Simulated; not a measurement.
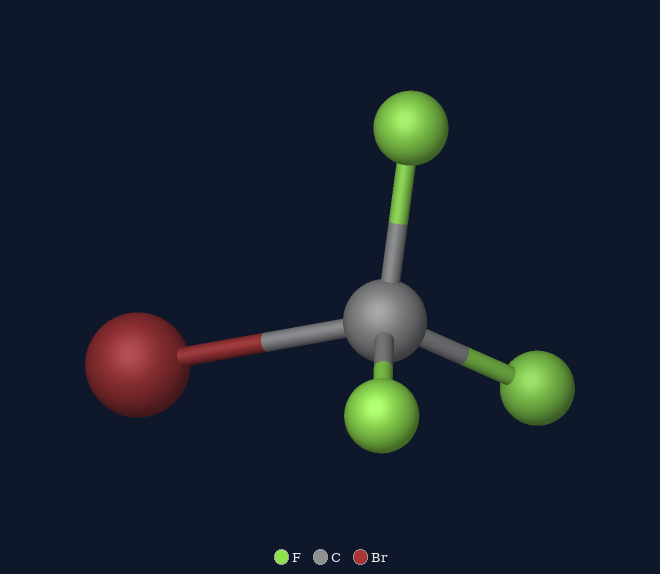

Ball-and-stick drawing of a structure. Every bond is drawn as one stick, whatever its order.

Which formula does it have?

Answer. CBrF3, 5 atoms: 1 carbon, 1 bromine and 3 fluorine.

Give the symmetry (Schoenflies symbol).

Answer. C3v.

More results for the same structure follow; atom numbers are the same in all pictures, views and colours differ. Computed geometry: PBE0-D4/def2-TZVP optimisation. No frequency run is at hand to confirm it as a minimum.

## Geometry

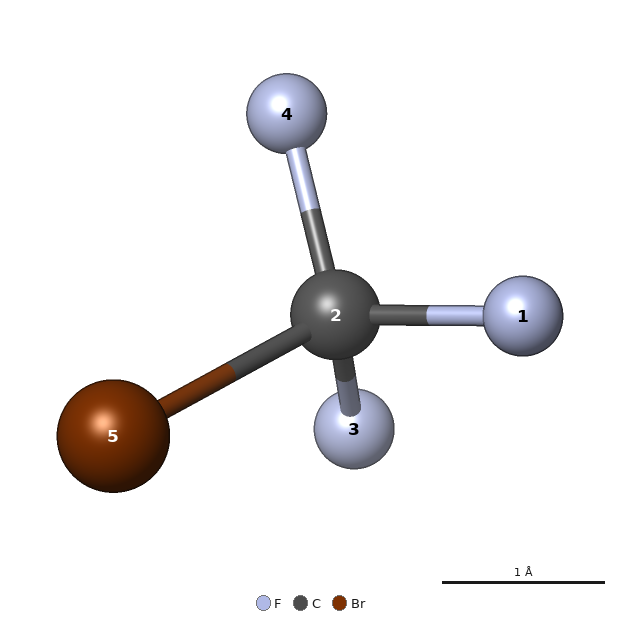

The atoms are numbered. No frequency run is at hand to confirm it as a minimum.

Give the bond lengths.

```
  bond  length (Å)
 F1–C2       1.321
 C2–F3       1.321
 C2–F4       1.321
C2–Br5       1.931
```

## Dipole moment

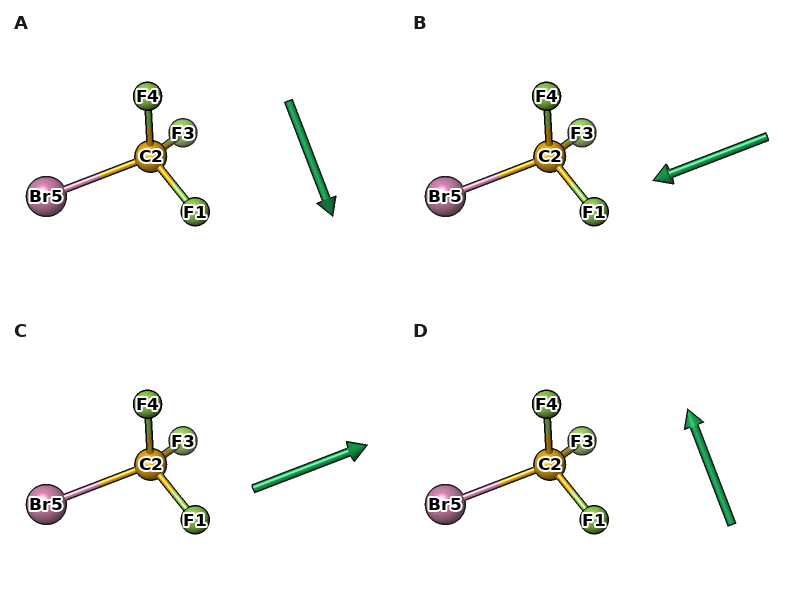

The same molecule four times, each with an arrow. No frequency run is at hand to confirm it as a minimum. Properties computed with RKS PBE0-D4/def2-TZVP.

Which arrow points along the dipole moment, from the negative to the positive end?

Answer. B. The dipole moment is 0.36 D; it points from the side of F1, F3, F4 to the side of Br5 (the outermost atoms at the two ends).

## Electronic properties

No frequency run is at hand to confirm it as a minimum. Properties computed with RKS PBE0-D4/def2-TZVPPD.

What does the calculation give?

- HOMO energy (Kohn–Sham orbital): −9.22 eV
- LUMO energy (Kohn–Sham orbital): −1.06 eV
- HOMO–LUMO gap: 8.15 eV

## Charges

The questions are on Mulliken charges. No frequency run is at hand to confirm it as a minimum. Method: RKS PBE0-D4/def2-TZVP.

Give the Mulliken charges atom by atom.

| atom | value (e) |
| --- | --- |
| F1 | −0.12 |
| C2 | 0.41 |
| F3 | −0.12 |
| F4 | −0.12 |
| Br5 | −0.05 |

Mulliken values depend strongly on the basis set and can even reverse the polarity of a bond.

Wall time of the runs with 5 atoms in the input: PBE0-D4/def2-TZVPPD, 1.2 s; PBE0-D4/def2-TZVP relaxation, 3.2 s. They ran on one NVIDIA H100 GPU, with 11 threads (processor not recorded). The times give a sense of scale, and aren't a controlled comparison. The program was a development build.
